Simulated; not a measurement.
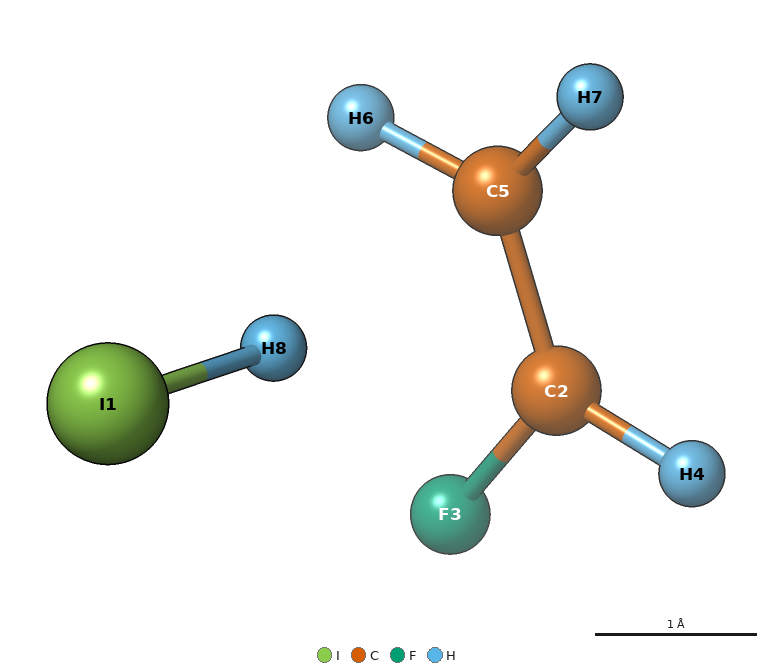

Orthographic view. Distant atoms are faded towards the background colour. The geometry was computed by an optimisation with PBE0-D4/def2-TZVP.

Write the connection table.

I1: H8
C2: F3, H4, C5
F3: C2
H4: C2
C5: C2, H6, H7
H6: C5
H7: C5
H8: I1

Cost: the PBE0-D4/def2-TZVP run behind this (8 atoms in its input) needed 27 s on 4 threads (processor not recorded). The program was a development build.
